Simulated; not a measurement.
Geometry relaxation, with input and output: SiH2S2 (charge +1)

- system: SiH2S2, charge +1, multiplicity 2
- method: HF/STO-3G, UHF

The geometry was optimised with HF/STO-3G. Figures and captions count atoms from 1; the log counts them from 0 in places.

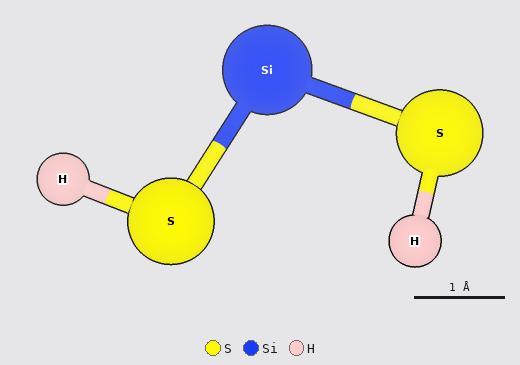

The structure as given in the input (ball-and-stick view, seen at a tilt).

Input:
```yaml
crystal:
  periodic: [false, false, false]
  atoms:
    - symbol: S
      position_ang: [-0.630624, -0.992392, -0.526840]
    - symbol: Si
      position_ang: [-0.636584, 0.967744, 0.241277]
    - symbol: S
      position_ang: [1.406642, 1.099525, 0.723007]
    - symbol: H
      position_ang: [-1.923974, -1.048487, -0.821050]
    - symbol: H
      position_ang: [1.834540, -0.100090, 0.342205]
basis:
  gaussian:
    orbitals: STO-3G
total_charge: 1
magnetization:
  spin_polarized: true
  initial_magnetization: 1
hamiltonian:
  xc: hf
relax: {}
```

Machine: 1 thread of Intel Xeon (Sapphire Rapids), 256 GiB of memory available, shared host.

Command:
```bash
dft run molecule.yaml --threads 1 --pin off --max-ram 2610MiB --events-out events.jsonl --progress --plain --runs-dir runs
```

Output:
```
The last accepted step is kept in runs//last_step.txt (removed where the run ends without a failure and the disk answers)
Functional definition: HF
  name "HF"
  exchange = exact_x
  correlation = 0
353 factors; integrals over basis functions are off by at most 1.2e-5 eV
mean field evaluation 1: about -29192.2007 eV, gradient 1.8e1 eV
mean field evaluation 2: about -29192.2350 eV, gradient 1.8e1 eV
mean field evaluation 4: about -29195.5505 eV, gradient 1.5e0 eV
mean field evaluation 8: about -29195.6094 eV, gradient 1.5e-2 eV
mean field evaluation 16: about -29189.8432 eV, gradient 1.2e1 eV
mean field evaluation 32: about -29195.1441 eV, gradient 2.5e-5 eV
mean field -29195.60936333 eV, -1072.9188546077 hartree, gradient 2.7e-5 eV, S^2 0.767287; 3 other end points of the search recorded, 0 dependent functions left out
the calculation of the forces begins
reference -29195.60936333 eV, -1072.9188546077 hartree; 24, 23 occupied and 5, 6 virtual orbitals, 353 factors
relax step   1: F+E_penalty+E_count = -29195.60936333 eV  Δ(F+E_penalty+E_count) = +0.000e0 eV  max|allowed force component| = 2.358e0 eV/Å  Δτ_max = 0.0000 Å  (160 SCF iters, accepted)
these checks for a lower state are left out or cut short: starts, cluster_reference, orbital_swaps, neighbouring_geometries, increment
353 factors; integrals over basis functions are off by at most 3.3e-5 eV
mean field -29195.89719883 eV, -1072.9294323672 hartree, gradient 3.2e-5 eV, S^2 0.762310; 1 other end points of the search recorded, 0 dependent functions left out
the calculation of the forces begins
reference -29195.89719883 eV, -1072.9294323672 hartree; 24, 23 occupied and 5, 6 virtual orbitals, 353 factors
relax step   2: F+E_penalty+E_count = -29195.89719883 eV  Δ(F+E_penalty+E_count) = -2.878e-1 eV  max|allowed force component| = 1.120e0 eV/Å  Δτ_max = 0.1947 Å  (44 SCF iters, accepted)
these checks for a lower state are left out or cut short: starts, cluster_reference, orbital_swaps, neighbouring_geometries, increment
353 factors; integrals over basis functions are off by at most 2.8e-5 eV
mean field evaluation 64: about -29196.0221 eV, gradient 3.2e-5 eV
mean field -29196.02207559 eV, -1072.9340215034 hartree, gradient 3.2e-5 eV, S^2 0.762350; 0 other end points of the search recorded, 0 dependent functions left out
the calculation of the forces begins
reference -29196.02207559 eV, -1072.9340215034 hartree; 24, 23 occupied and 5, 6 virtual orbitals, 353 factors
relax step   3: F+E_penalty+E_count = -29196.02207559 eV  Δ(F+E_penalty+E_count) = -1.249e-1 eV  max|allowed force component| = 3.282e-1 eV/Å  Δτ_max = 0.1221 Å  (37 SCF iters, accepted)
these checks for a lower state are left out or cut short: starts, cluster_reference, orbital_swaps, neighbouring_geometries, increment
353 factors; integrals over basis functions are off by at most 3.3e-5 eV
mean field -29196.07299907 eV, -1072.9358929066 hartree, gradient 2.7e-5 eV, S^2 0.761416; 0 other end points of the search recorded, 0 dependent functions left out
the calculation of the forces begins
reference -29196.07299907 eV, -1072.9358929066 hartree; 24, 23 occupied and 5, 6 virtual orbitals, 353 factors
relax step   4: F+E_penalty+E_count = -29196.07299907 eV  Δ(F+E_penalty+E_count) = -5.092e-2 eV  max|allowed force component| = 2.052e-1 eV/Å  Δτ_max = 0.1310 Å  (34 SCF iters, accepted)
these checks for a lower state are left out or cut short: starts, cluster_reference, orbital_swaps, neighbouring_geometries, increment
353 factors; integrals over basis functions are off by at most 3.2e-5 eV
mean field -29196.07713085 eV, -1072.9360447468 hartree, gradient 3.2e-5 eV, S^2 0.761515; 0 other end points of the search recorded, 0 dependent functions left out
the calculation of the forces begins
reference -29196.07713085 eV, -1072.9360447468 hartree; 24, 23 occupied and 5, 6 virtual orbitals, 353 factors
relax step   5: F+E_penalty+E_count = -29196.07713085 eV  Δ(F+E_penalty+E_count) = -4.132e-3 eV  max|allowed force component| = 5.834e-2 eV/Å  Δτ_max = 0.0396 Å  (26 SCF iters, accepted)
these checks for a lower state are left out or cut short: starts, cluster_reference, orbital_swaps, neighbouring_geometries, increment
353 factors; integrals over basis functions are off by at most 3.2e-5 eV
mean field -29196.07730900 eV, -1072.9360512937 hartree, gradient 2.7e-5 eV, S^2 0.761487; 0 other end points of the search recorded, 0 dependent functions left out
the calculation of the forces begins
reference -29196.07730900 eV, -1072.9360512937 hartree; 24, 23 occupied and 5, 6 virtual orbitals, 353 factors
relax step   6: F+E_penalty+E_count = -29196.07730900 eV  Δ(F+E_penalty+E_count) = -1.781e-4 eV  max|allowed force component| = 3.445e-2 eV/Å  Δτ_max = 0.0101 Å  (29 SCF iters, accepted)
these checks for a lower state are left out or cut short: starts, cluster_reference, orbital_swaps, neighbouring_geometries, increment
353 factors; integrals over basis functions are off by at most 3.2e-5 eV
mean field -29196.07738680 eV, -1072.9360541530 hartree, gradient 2.7e-5 eV, S^2 0.761522; 0 other end points of the search recorded, 0 dependent functions left out
the calculation of the forces begins
reference -29196.07738680 eV, -1072.9360541530 hartree; 24, 23 occupied and 5, 6 virtual orbitals, 353 factors
relax step   7: F+E_penalty+E_count = -29196.07738680 eV  Δ(F+E_penalty+E_count) = -7.781e-5 eV  max|allowed force component| = 9.246e-4 eV/Å  Δτ_max = 0.0021 Å  (30 SCF iters, accepted)
353 factors; integrals over basis functions are off by at most 3.2e-5 eV
mean field evaluation 96: about -29196.0671 eV, gradient 5.3e-1 eV
```

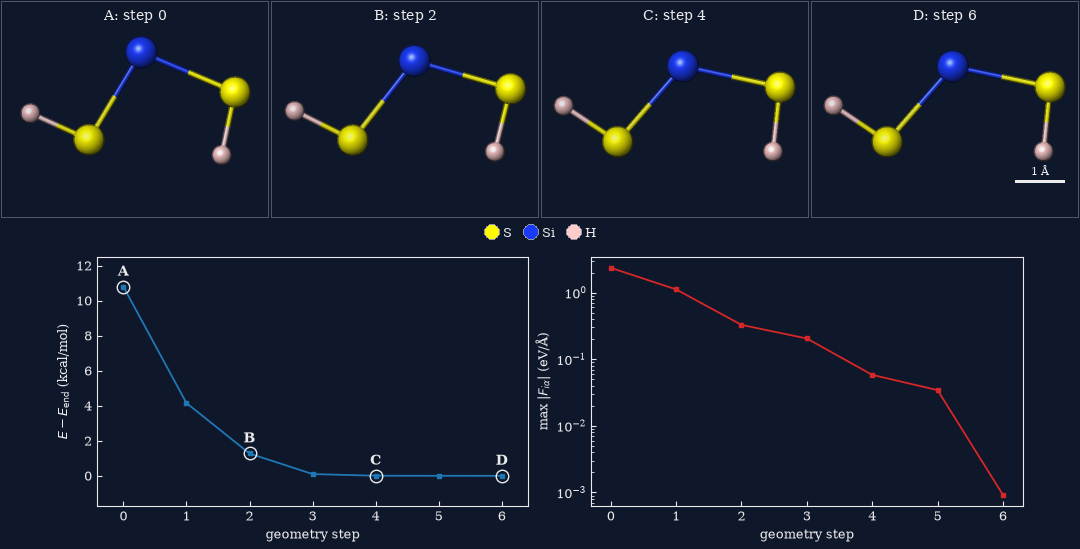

Frames of the relaxation (ball-and-stick view, seen at a tilt) above the curves, on which the letters mark them (the first geometry is step 0 here and step 1 in the log).

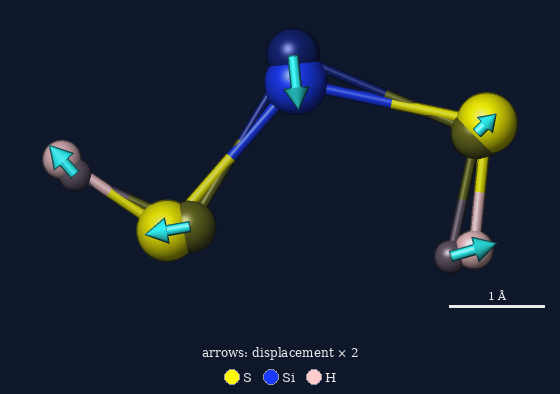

Start (faint) and end (solid) with the displacements as teal arrows, magnified 2 times (ball-and-stick view, seen at a tilt). The two geometries are laid on each other by the best rigid fit. The largest move after the best rigid fit is that of Si2, 0.29 Å. Largest moves by element: Si 0.29 Å, H 0.26 Å, S 0.25 Å. Among the contacts that change: Si2–S3 2.103 → 2.056 Å, S1–Si2 2.105 → 2.064 Å, S1–H4 1.328 → 1.337 Å. Among the angles that change: S1–Si2–S3 98.0° → 119.2°, Si2–S3–H5 101.0° → 96.1°. After 6 geometry steps the energy has fallen by 10.8 kcal/mol. The largest force component goes from 2.4 to 0.00093 eV/Å. (Atoms are counted from 1 in the order of the input.)

```
mean field -29196.07738680 eV, -1072.9360541530 hartree, gradient 2.7e-5 eV, S^2 0.761522; 1 other end points of the search recorded, 0 dependent functions left out
the calculation of the forces begins
reference -29196.07738680 eV, -1072.9360541530 hartree; 24, 23 occupied and 5, 6 virtual orbitals, 353 factors
Total energy: -29196.07738680 eV, -1072.9360541530 hartree
Atom 0 at    -0.809617    -1.132643    -0.619563 Å, force    -0.000071    -0.000514    -0.000214 eV/Å
Atom 1 at    -0.464400     0.735801     0.186460 Å, force    -0.000200     0.000925     0.000341 eV/Å
Atom 2 at     1.439401     1.233675     0.782567 Å, force     0.000668     0.000277     0.000230 eV/Å
Atom 3 at    -2.119942    -0.978848    -0.834949 Å, force    -0.000308    -0.000496    -0.000271 eV/Å
Atom 4 at     2.004557     0.068316     0.444084 Å, force    -0.000089    -0.000192    -0.000086 eV/Å
Dipole moment:    -0.510923     0.148674    -0.049178 e Å
```

Trajectory as extended XYZ (Å, eV, eV/Å), 7 frames, from step=1 to step=7:
```
5
Properties=species:S:1:pos:R:3:forces:R:3 step=1 energy=-29195.60936
S    -0.6306   -0.9924   -0.5268   -1.0938   0.8144   0.0894
Si   -0.6366    0.9677    0.2413    2.3585  -1.7762  -0.2008
S     1.4066    1.0995    0.7230   -0.4629   1.7675   0.5964
H    -1.9240   -1.0485   -0.8210   -0.3071  -0.4270  -0.2322
H     1.8345   -0.1001    0.3422   -0.4947  -0.3787  -0.2527
5
Properties=species:S:1:pos:R:3:forces:R:3 step=2 energy=-29195.89720
S    -0.7202   -1.0233   -0.5578    0.6883  -0.1426   0.0889
Si   -0.4648    0.8762    0.2415   -0.4251   0.0163  -0.0831
S     1.5004    1.2197    0.7899   -0.4419  -1.1196  -0.5325
H    -2.0082   -1.1033   -0.8603   -0.4876   0.4513   0.0745
H     1.7428   -0.0429    0.3453    0.6663   0.7946   0.4521
5
Properties=species:S:1:pos:R:3:forces:R:3 step=3 energy=-29196.02208
S    -0.7334   -1.0531   -0.5723   -0.2516   0.0178  -0.0460
Si   -0.4938    0.8462    0.2236    0.1807  -0.2674  -0.0669
S     1.4671    1.2058    0.7775   -0.3282  -0.0809  -0.1008
H    -2.0460   -1.0588   -0.8508    0.1810   0.2015   0.1172
H     1.8560   -0.0138    0.3806    0.2182   0.1290   0.0966
5
Properties=species:S:1:pos:R:3:forces:R:3 step=4 energy=-29196.07300
S    -0.7896   -1.1166   -0.6090   -0.0225  -0.1074  -0.0469
Si   -0.4624    0.7530    0.1936   -0.2052   0.0757  -0.0135
S     1.4434    1.2304    0.7821    0.0467   0.0397   0.0254
H    -2.1013   -0.9910   -0.8358    0.0169   0.0423   0.0202
H     1.9600    0.0505    0.4277    0.1641  -0.0503   0.0148
5
Properties=species:S:1:pos:R:3:forces:R:3 step=5 energy=-29196.07713
S    -0.8042   -1.1271   -0.6163   -0.0200  -0.0382  -0.0192
Si   -0.4658    0.7416    0.1884   -0.0209   0.0154   0.0016
S     1.4401    1.2312    0.7817   -0.0044   0.0583   0.0220
H    -2.1152   -0.9830   -0.8356    0.0093   0.0102   0.0059
H     1.9952    0.0636    0.4403    0.0361  -0.0458  -0.0104
5
Properties=species:S:1:pos:R:3:forces:R:3 step=6 energy=-29196.07731
S    -0.8097   -1.1346   -0.6203    0.0066   0.0191   0.0088
Si   -0.4635    0.7342    0.1861    0.0066   0.0064   0.0038
S     1.4400    1.2352    0.7833   -0.0175  -0.0344  -0.0172
H    -2.1197   -0.9771   -0.8343   -0.0051  -0.0076  -0.0040
H     2.0029    0.0686    0.4438    0.0093   0.0166   0.0085
5
Properties=species:S:1:pos:R:3:forces:R:3 step=7 energy=-29196.07739
S    -0.8096   -1.1326   -0.6196   -0.0001  -0.0005  -0.0002
Si   -0.4644    0.7358    0.1865   -0.0002   0.0009   0.0003
S     1.4394    1.2337    0.7826    0.0007   0.0003   0.0002
H    -2.1199   -0.9788   -0.8349   -0.0003  -0.0005  -0.0003
H     2.0046    0.0683    0.4441   -0.0001  -0.0002  -0.0001
```

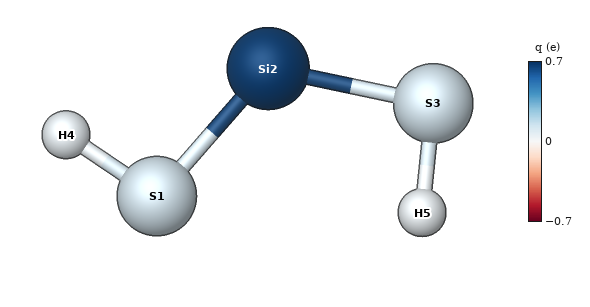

Mulliken charges, as the colour of each atom (ball-and-stick view, seen on its broad side; atoms are numbered from 1 in the order of the input). By element: S +0.12, Si +0.67 and H +0.04 to +0.05 e.

Key numbers:

| quantity | value |
| --- | --- |
| outcome | converged |
| total energy | −1072.936054 hartree |
| basis functions | 29 |
| largest force | 0.001 eV/Å |
| ⟨S²⟩ | 0.762 |
| SCF solution under orbital rotations | stable |
| wall time | 5.1 s |
| peak memory | 0.1 GiB |
